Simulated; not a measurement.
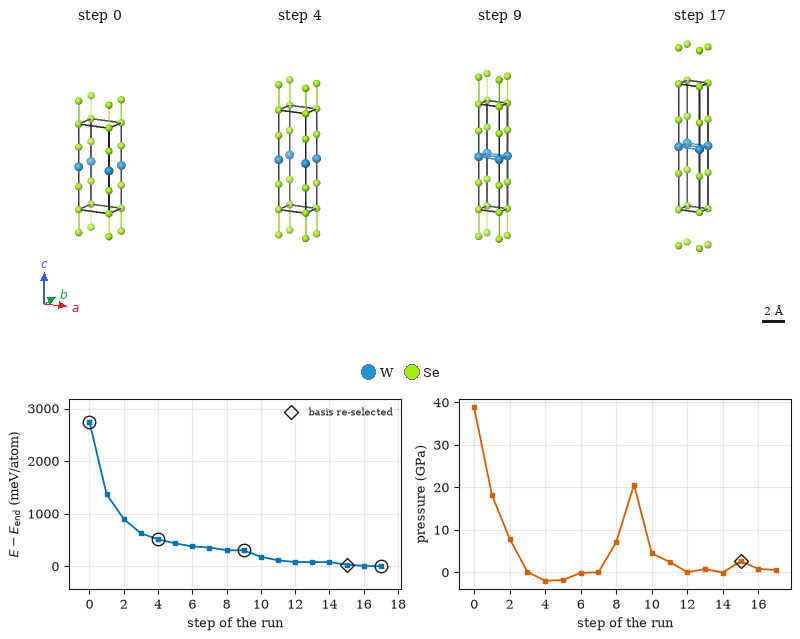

Frames of a relaxation of solid WSe₃ (a generated structure, set up in P6/mmm) (coarse preliminary run), marked on the history of the run. Style: ball-and-stick. Shown: the cell of the calculation, slightly off an axis.

These are results of DFT PBE, scalar-relativistic, plane waves, PAW, not measurements. (plane-wave cutoff 420 eV; k-point mesh 6 × 6 × 2; occupations gaussian; smearing width 0.1 eV; collinear spin; cell and atoms relaxed; force threshold 0.04 eV/Å; at most 70 steps)

Q: What happens along the run?

A: The run was cut off at its time limit before the relaxation converged, so the last structure is only a point on the way. The largest moves relative to the cell, 0.22 Å, are those of Se atoms. W stays in place. Cell: a = b 4.144 → 2.851 Å (−31.2 %), c 8.139 → 11.962 Å (+47.0 %). Volume −30.4 %. Among the contacts that change: W–W 4.144 → 2.851 Å, Se–Se 4.144 → 2.851 Å, Se–Se 2.190 → 3.437 Å, Se–W 1.879 → 2.544 Å. Near contacts open: Se–Se (2.19 → 3.44 Å). The space group stays P6/mmm (No. 191). After 16 accepted moves (17 points after the start) the energy has fallen by 2747 meV per atom. Largest force component: 16 eV/Å at the start, 0.13 eV/Å at the end. Pressure: 38.85 GPa at the start and 0.54 GPa at the end. At 1 point the geometry stayed and the basis and grid were re-selected for the new cell (energy shift of 47.6 meV per atom at most each time). The run took 3.2 min on 1 thread of Arm Neoverse V2, with other jobs on the host, peak memory 0.46 GiB. Energy changes below include the shifts from bases selected anew. From step 0 to 4: Se atoms move most (0.14 Å), volume −7.8 %, energy −2232 meV per atom. From step 4 to 9: volume −39.0 %, energy −212 meV per atom. From step 9 to 17: Se atoms move most (0.40 Å), volume +23.7 %, energy −304 meV per atom.

```tsv
step	E − E(0), meV/atom	largest force component, eV/Å	pressure, GPa	volume, Å³/atom	note
0	0.00	16.4907	38.85	30.265	
1	-1375.92	0.3714	18.26	31.661	
2	-1846.30	0.0511	7.92	32.377	
3	-2120.03	0.2642	0.13	30.535	
4	-2231.91	0.2895	-1.98	27.894	
5	-2310.88	0.1141	-1.80	25.135	
6	-2369.11	0.1523	-0.10	22.494	
7	-2389.93	0.0333	0.02	21.590	
8	-2440.78	0.6129	7.15	19.140	
9	-2443.58	0.0746	20.64	17.014	
10	-2565.92	0.2813	4.48	18.816	
11	-2632.57	0.4966	2.49	19.058	
12	-2665.76	0.2193	0.04	19.615	
13	-2666.19	0.2502	0.78	19.741	
14	-2667.67	0.0352	-0.03	19.739	
15	-2715.28	0.0330	2.63	19.739	same geometry, new basis
16	-2737.83	0.0682	0.84	20.504	
17	-2747.21	0.1252	0.54	21.050
```
